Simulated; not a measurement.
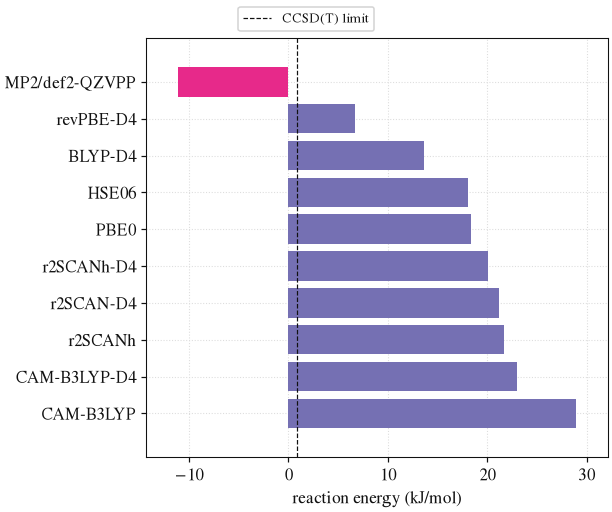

Electronic reaction energy of C₂Cl₃F₃ (FC(F)(Cl)C(F)(Cl)Cl) + HCl (Cl) → C₂Cl₄F₂ (FC(F)(Cl)C(Cl)(Cl)Cl) + HF (F) (SMILES in brackets) at several levels (functionals in def2-TZVPP unless a basis is named), isolated molecules at PBE0-D4 triple-zeta geometries, minima by their frequencies, no zero-point or thermal terms. The line is frozen-core CCSD(T) at the basis limit (MP2 extrapolated from triple and quadruple zeta, plus CCSD(T) less MP2 in a smaller set). No dispersion term is added to HSE06, PBE0, r2SCANh and CAM-B3LYP. The distance of MP2/def2-QZVPP to the limit includes basis error. The limit lies 9.3 kJ/mol from CCSD(T)/def2-TZVPP, so the line itself is uncertain by a part of that.

Q: Which level comes closest to the line (CCSD(T) limit), and which misses most?

A: Closest revPBE-D4 (6.7 kJ/mol), against 0.9 kJ/mol; farthest CAM-B3LYP (28.9 kJ/mol).

Q: Give the values.

A:
```tsv
level	kJ/mol	less CCSD(T) limit
MP2/def2-QZVPP	−11.1	−12.0
revPBE-D4	6.7	5.8
BLYP-D4	13.7	12.8
HSE06	18.1	17.2
PBE0	18.3	17.4
r2SCANh-D4	20.1	19.2
r2SCAN-D4	21.2	20.3
r2SCANh	21.7	20.8
CAM-B3LYP-D4	23.0	22.1
CAM-B3LYP	28.9	28.0
CCSD(T) limit	0.9	0.0
```

Known limits of this run: one conformer of each flexible molecule.
